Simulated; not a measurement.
**Run report: Si16O, molecular dynamics (part 1 of 3)**

Si16O (defect cell, 17 atoms in the cell), computed with DFT PBE-D3(BJ), scalar-relativistic, plane waves, PAW, PAW set soft_1, spin-polarised.

It belongs to a series of runs on one base structure; here: dynamics from the last frame of the run before. Figures and captions count atoms from 1; the log counts them from 0 in places.

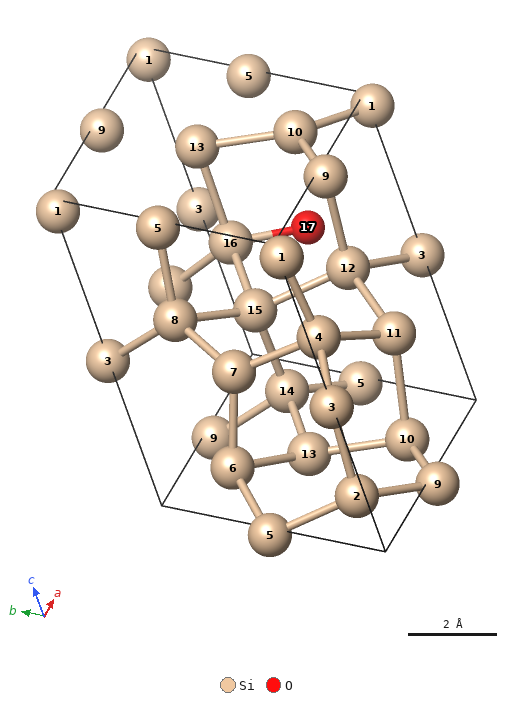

**Figure 1.** The structure as given in the input (ball-and-stick view of the cell of the calculation, seen at an oblique angle; atoms are numbered from 1 in the order of the input). An atom can appear more than once, as a periodic image.

### The input
```yaml
accuracy: low
crystal:
  lattice:
    - [0.0, 5.43, 5.43]
    - [5.43, 0.0, 5.43]
    - [5.43, 5.43, 0.0]
  atoms:
    - { symbol: Si, position: [0.02463048, 0.00076892, -0.05435321] }
    - { symbol: Si, position: [0.15049482, 0.14623856, 0.08540227] }
    - { symbol: Si, position: [0.03477715, 0.02960665, 0.44971915] }
    - { symbol: Si, position: [0.19407309, 0.08206563, 0.58993385] }
    - { symbol: Si, position: [-0.01886475, 0.51573214, -0.01333849] }
    - { symbol: Si, position: [0.07829737, 0.64581219, 0.13855409] }
    - { symbol: Si, position: [0.04994201, 0.4498415, 0.49368355] }
    - { symbol: Si, position: [0.07081558, 0.65741728, 0.62108011] }
    - { symbol: Si, position: [0.51806899, -0.00606815, -0.03334335] }
    - { symbol: Si, position: [0.64730829, 0.15360153, 0.02302383] }
    - { symbol: Si, position: [0.56941748, -0.0242343, 0.43306746] }
    - { symbol: Si, position: [0.65494191, 0.1427347, 0.57928217] }
    - { symbol: Si, position: [0.45913368, 0.51988562, 0.01398915] }
    - { symbol: Si, position: [0.61661023, 0.62668022, 0.12483048] }
    - { symbol: Si, position: [0.43757044, 0.51333737, 0.49274393] }
    - { symbol: Si, position: [0.59416565, 0.62236105, 0.61982894] }
    - { symbol: O, position: [0.84512622, 0.39998412, 0.57821157], spin: 1.0 }
magnetization:
  spin_polarized: true
basis:
  ecutwfc: 420.0
kpoints:
  mp_grid: { grid: [2, 2, 2] }
hamiltonian:
  xc: pbe
  dispersion: d3bj
  pseudopotentials: { kind: paw, paw: { folder: soft_1 } }
scf:
  occupations: { method: fermi_dirac, width: 0.05 }
  lower_state_search: "off"
md:
  timestep: 1.5
  n_steps: 110
  ensemble: nvt_nose_hoover
  temperature: 1260.0
  initial_velocities: maxwell_boltzmann
  seed: 801327
  nose_hoover: { tau: 100.0, chain_length: 5 }
```

Hardware: 1 thread of Intel Xeon @ 2.60GHz (Ice Lake), 24 GiB of memory available, shared host.

Launch command:
```bash
dft run input.yaml --threads 1 --pin off --max-ram 3072MiB --backend cpu --events-out ev --progress --plain --runs-dir out
```

### Output
```
Warning: md: disabling space-group detection — thermal motion breaks the input geometry's symmetry, so no spatial operation reduces the k-mesh or symmetrises the density; time reversal is kept, so that k and −k are solved as one point where they differ and the mesh holds both, and exact exchange and, on two spinor components, a DFT+U term hold to it where the run has them: on two components no moment then forms, and a state that bears one, which a typed moment (crystal.atoms[].spin; refused beside efield: under a hybrid functional) reaches, can lie lower, under hf by electronvolts; crystal.symmetry.detect: false (a key that needs symmetry detection or time reversal refuses this as the deck is read) with time_reversal: false beside it drops time reversal too
Engine: dft, x86_64-unknown-linux-gnu
Pseudopotentials: kind: paw
Pseudopotential: Si, paw, valence charge 4, recommended cutoff 420 eV (normal), [file]
Pseudopotential: O, paw, valence charge 6, recommended cutoff 420 eV (normal), [file]
Functional definition: PBE
  parameter kappa = 0.804
  parameter beta = 0.06672455060314922
  exchange = pbe_x(kappa = kappa, mu = beta*pi^2/3)
  correlation = pbe_c(beta = beta)
Crystal: 17 atoms, lattice volume = 320.206 Å³
Basis set: ecut = 420 eV, 6231 PW (Γ), exchange–correlation on 108×108×108 points (8 copies of the dense FFT grid, shifted against one another)
Bands: 53, of which v1, the nominal top of the filled ones, is band 35 counted from 1 (34 counted from 0)
Symmetry: 1 space group operations
k-points: 8
Non-local potential: Si, projectors of the file, l = 0: 2, l = 1: 2, l = 2: 1
Non-local potential: O, projectors of the file, l = 0: 2, l = 1: 2, l = 2: 1
PAW form: soft (Blöchl's): semilocal exchange-correlation on the pseudo side does not see the compensation charge
PAW one-centre angular grid: Si, 110 points (default); XC on 64 Gauss nodes
PAW one-centre angular grid: O, 110 points (default); XC on 64 Gauss nodes
Initial density: superposition of atomic densities (chi_scale 0.1, normalization cell, long waves kept (reshape's long-wave potential 0.45 eV rms))
Starting moments: Σ|m| = 1 μB on 1 of 17 sites
Initial wavefunctions: pseudopotential atomic-orbital guess
Functional: x = pbe(κ = 0.804, μ = 0.2195149727645171), c = pbe(β = 0.06672455060314922)
SCF iter   1: F=—  HF=-10745.959615 eV  |F-HF|=—  |Δ(HF+E_count)|=         —  Δρ=4.00e-2 (↑4.00e-2 ↓2.69e-2)  dr2=2.20e1  dr2_m=3.63e-1  M=0.214 μB ∫|m|=0.524 μB  β_m=0.30  ethr=3.10e-3  ⟨swp⟩=9.6  Hψ=5085  notcnv=0  defer=30
preconditioner: auto → Resta (q_TF=auto, 2.118 Å⁻¹)  ε∞=5.5  [insulator: Δε(μ)=0.157 eV  Ē_g=8.125 eV  σ=0.050 eV  W_gap=0.60  n_scr=58 (ndim 8)  ℏωp=17.2 eV  f_vac=0.000  D(μ)=1.46/eV (n_scr^D=0)  ε∞_Penn≈5.5]
spin=Collinear: Resta preconditioning applied to the charge; magnetization (m = ρ↑ − ρ↓) channel mixes plain (no charge-response kernel on spin).
SCF iter   2: F=—  HF=-10743.173456 eV  |F-HF|=—  |Δ(HF+E_count)|=    2.79e0  Δρ=2.37e-2 (↑2.10e-2 ↓2.37e-2)  dr2=5.93e0  dr2_m=3.74e-1  M=0.015 μB ∫|m|=0.255 μB  β_m=0.30  ethr=3.10e-3  ⟨swp⟩=3.8  Hψ=1876  notcnv=0  defer=126
SCF iter   3: F=—  HF=-10742.241072 eV  |F-HF|=—  |Δ(HF+E_count)|=   9.32e-1  Δρ=1.51e-2 (↑1.41e-2 ↓1.51e-2)  dr2=2.17e0  dr2_m=2.23e-1  M=0.008 μB ∫|m|=0.194 μB  β_m=0.30  ethr=3.10e-3  ⟨swp⟩=3.7  Hψ=1525  notcnv=0  defer=133
SCF iter   4: F=—  HF=-10741.780768 eV  |F-HF|=—  |Δ(HF+E_count)|=   4.60e-1  Δρ=7.57e-3 (↑7.57e-3 ↓6.86e-3)  dr2=1.29e-1  dr2_m=1.34e-1  M=0.004 μB ∫|m|=0.144 μB  β_m=0.30  ethr=3.09e-3  ⟨swp⟩=3.8  Hψ=1557  notcnv=0  defer=148
SCF iter   5: F=—  HF=-10741.802237 eV  |F-HF|=—  |Δ(HF+E_count)|=   2.15e-2  Δρ=5.65e-3 (↑4.76e-3 ↓5.65e-3)  dr2=1.41e-2  dr2_m=7.72e-2  M=0.002 μB ∫|m|=0.114 μB  β_m=0.30  ethr=1.85e-4  ⟨swp⟩=3.3  Hψ=1493  notcnv=0  defer=146
SCF iter   6: F=—  HF=-10741.821369 eV  |F-HF|=—  |Δ(HF+E_count)|=   1.91e-2  Δρ=4.10e-3 (↑3.81e-3 ↓4.10e-3)  dr2=4.82e-3  dr2_m=4.48e-2  M=0.001 μB ∫|m|=0.091 μB  β_m=0.30  ethr=2.01e-5  ⟨swp⟩=2.1  Hψ=1228  notcnv=0  defer=146
SCF iter   7: F=—  HF=-10741.833464 eV  |F-HF|=—  |Δ(HF+E_count)|=   1.21e-2  Δρ=3.19e-3 (↑3.19e-3 ↓2.78e-3)  dr2=8.11e-4  dr2_m=2.60e-2  M=0.001 μB ∫|m|=0.072 μB  β_m=0.30  ethr=6.89e-6  ⟨swp⟩=2.0  Hψ=1245  notcnv=0  defer=146
Mixer restart at iter 7: flushing history
spin-set hold released at iteration 7 (site moments contracting): the magnetisation degrees of freedom join the quasi-Newton model from the next iteration; the mixer history was flushed
SCF iter   8: F=—  HF=-10741.838079 eV  |F-HF|=—  |Δ(HF+E_count)|=   4.61e-3  Δρ=2.33e-3 (↑2.33e-3 ↓2.24e-3)  dr2=2.01e-4  dr2_m=1.53e-2  M=0.000 μB ∫|m|=0.058 μB  β_m=0.65  ethr=1.16e-6  ⟨swp⟩=2.2  Hψ=1135  notcnv=0  defer=146
SCF iter   9: F=—  HF=-10741.844987 eV  |F-HF|=—  |Δ(HF+E_count)|=   6.91e-3  Δρ=4.85e-4 (↑4.85e-4 ↓1.79e-4)  dr2=1.07e-3  dr2_m=8.00e-5  M=-0.001 μB ∫|m|=0.009 μB  β_m=0.54  ethr=2.87e-7  ⟨swp⟩=3.2  Hψ=1839  notcnv=0  defer=146
SCF iter  10: F=—  HF=-10741.844792 eV  |F-HF|=—  |Δ(HF+E_count)|=   1.94e-4  Δρ=8.26e-5 (↑8.26e-5 ↓8.03e-5)  dr2=4.01e-6  dr2_m=1.90e-5  M=-0.000 μB ∫|m|=0.005 μB  β_m=0.77  ethr=2.87e-7  ⟨swp⟩=2.6  Hψ=1442  notcnv=0  defer=146
SCF iter  11: F=—  HF=-10741.844801 eV  |F-HF|=—  |Δ(HF+E_count)|=   8.74e-6  Δρ=2.74e-5 (↑2.74e-5 ↓2.40e-5)  dr2=6.20e-7  dr2_m=1.85e-6  M=-0.000 μB ∫|m|=0.002 μB  β_m=0.89  ethr=5.73e-9  ⟨swp⟩=2.2  Hψ=1420  notcnv=0  defer=146
iter 12 did not close the SCF: its close was put off for a magnetic moment that had not settled (scf_convergence_deferred on its scf_iter line)
SCF iter  12: F=-10741.844805 eV  HF=-10741.844805 eV  |F-HF|=4.72e-8  |Δ(HF+E_count)|=   4.04e-6  Δρ=1.97e-6 (↑1.97e-6 ↓1.88e-6)  dr2=4.95e-8  dr2_m=5.44e-9  M=-0.000 μB ∫|m|=0.000 μB  β_m=0.94  ethr=1.43e-10  ⟨swp⟩=3.4  Hψ=3505  notcnv=0
iter 13 did not close the SCF: its close was put off for a magnetic moment that had not settled (scf_convergence_deferred on its scf_iter line)
SCF iter  13: F=-10741.844805 eV  HF=-10741.844805 eV  |F-HF|=4.06e-9  |Δ(HF+E_count)|=   6.43e-8  Δρ=7.55e-7 (↑6.21e-7 ↓7.55e-7)  dr2=8.26e-9  dr2_m=5.23e-10  M=-0.000 μB ∫|m|=0.000 μB  β_m=0.97  ethr=7.07e-11  ⟨swp⟩=2.0  Hψ=2631  notcnv=0
SCF iter  14: F=-10741.844805 eV  HF=-10741.844805 eV  |F-HF|=8.37e-11  |Δ(HF+E_count)|=   8.01e-9  Δρ=1.49e-7 (↑1.49e-7 ↓1.24e-7)  dr2=3.02e-10  dr2_m=2.44e-11  M=-0.000 μB ∫|m|=0.000 μB  ethr=1.18e-11  ⟨swp⟩=1.0  Hψ=2172  notcnv=0
WARN: the starting moments were not kept: the SCF closed with an absolute magnetisation of 1.6e-5 μB, where they sum to 1 μB in size (1 site). That is at most 0.1 of that sum. Measured as dr2_m measures the in/out step, that magnetisation stands 7.5e-12 eV from none, at or under the dr2_threshold of 1.0e-7 eV: it is no larger than a step whose dr2_m would equal this threshold. The system may hold no moment; this SCF shows only that its start led to no more than that. To try another start: raise the starting moments (crystal.atoms[].spin, magnetization.per_species, magnetization.initial_magnetization, or on a non-collinear deck that types none of these the spinor_matrix: blocks that start its atoms; where the total moment is fixed, keep their sum and leave initial_magnetization as it is; typed ones take the place of any that the run laid by itself, positive ones on a crystal's lanthanoids without a Hubbard term where scf.initial_density.shell_occupations: [] is typed) or, if the notice of its spin-set hold's release reads "site moments contracting" or "site moments show no strong build", lengthen the hold (scf.mixing.spin_hold: { on: { confirm: 4 } }). Each may lead to a state that holds a moment. A second SCF, from the converged charge density, with the starting moments and any scf.initial_density.shell_occupations laid on it anew, would have followed, and was not run: the deck does not ask for one (magnetization.retry_lost_moments is false, the default). To let it run, set magnetization.retry_lost_moments: true and run the deck again, where that key's refused combinations let it; where memory then withholds it, that run's warning says so.
WARN: dispersion: an atom stands within reach of a switch of its C6 between two reference coordination numbers of its element: through that C6 alone, e_disp changes by 0.025 eV or more while the distances to its neighbours run over a stretch of 0.05 Å that contains this geometry (sites counted from 0 in the run's list of atoms or, in a supercell that it derives, in that cell's: here a list of 17) — site 10 (Si): coordination number 3.674 (about 3.50 to 3.85 with every neighbour 0.05 Å farther or nearer), switch near 3.404 between the references 3.868 (weight 0.88) and 2.941 (weight 0.12), e_disp changing by some 0.03 eV. This is how the published method behaves, and the energy and the forces stay consistent. Where you compare this geometry's total energy with another's, compare their components.e_disp too, and, where the geometries are yours to choose, keep both on one side of the switch, which a site's coordination number tells: a relaxation that ends in reach of it can search the other side under relax.adjacent_minimum: search, except where no move that the cell, the constraints and the symmetry allow carries the atom there
SCF 1 converged in 14 iterations: F = -10741.844805 eV  dr2 = 3.02e-10
  greatest PAW one-centre occupation: 0.876 electrons in one spin orbital (limit 2), on the O atom at site 16 (counted from 0), in its partial waves of l = 0
md step     0: t =     0.00 fs  T =  1260.0 K  F+E_penalty+E_count = -10741.84480514 eV  E_kin = 2.605882 eV  conserved = -10739.23892356 eV  (14 SCF iters)
Initial density: handed on by an earlier stage of this run
Starting moments: Σ|m| = 1 μB on 1 of 17 sites; this step starts from the density that it was given
Initial wavefunctions: those handed on with the density
iter 1 solved again at ethr=1.21e-5 eV; its pass at ethr=3.10e-3 eV (dr2=8.46e-3 eV) is discarded
```

Timing: the PBE-D3(BJ) dynamics run behind this (17 atoms in its input) took 19 min of wall time on one thread of Intel Xeon at 2.6 GHz (Ice Lake). The machine was shared, so the time is rough. The program was a development build.
